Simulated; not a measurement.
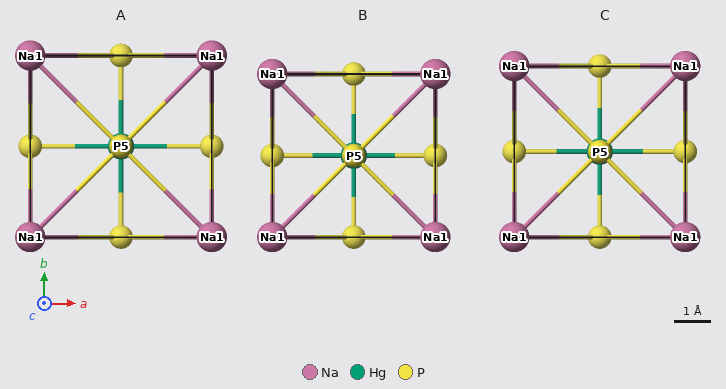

3 geometries from one relaxation of solid NaHgP3 (a generated structure, set up in Pm-3m), in shuffled order. Style: ball-and-stick. Shown: the cell of the calculation, along the c axis.

The start is a swapped structure.

Method: DFT, PAW plane waves, PBE. Set-up: plane-wave cutoff 420 eV; k-point mesh 7 × 7 × 7; occupations fermi dirac; smearing width 0.1 eV; no spin polarisation; cell and atoms relaxed; force threshold 0.03 eV/Å; at most 60 steps.

### Order the frames from highest to lowest energy.

B, C, A. They are steps 0, 1, 8, at +2.431 eV per cell of the calculation, +0.667 eV per cell of the calculation relative to the last. The energy falls by 2.431 eV per cell of the calculation in 6 accepted moves (8 points after the start). All forces vanish by symmetry, so only the cell relaxes. The pressure goes from 28.82 to 0.00 GPa. The SCF was repeated twice at an unchanged geometry on a basis and grid sized afresh for the cell, which shifted the energy by 40.2 meV per cell of the calculation at most. No atom moves by more than 0.005 Å relative to the cell. The volume changes by +38.0 %, with a = b = c 4.579 → 5.098 Å (+11.3 %). Near-neighbour distances that change, for instance: Na–P 3.238 → 3.604 Å, Hg–P 2.289 → 2.549 Å. The space group stays Pm-3m (No. 221).

Run time: the run behind this (5 atoms in its input) took 37 s of wall time on 2 threads of Arm Neoverse V1, with a peak memory of 0.43 GiB. The command was `dft run input.yaml --threads 2 --pin off --max-ram 2560MiB --backend cpu --events-out ev --progress --plain --runs-dir out`. The host was shared with other jobs. The program was a development build.
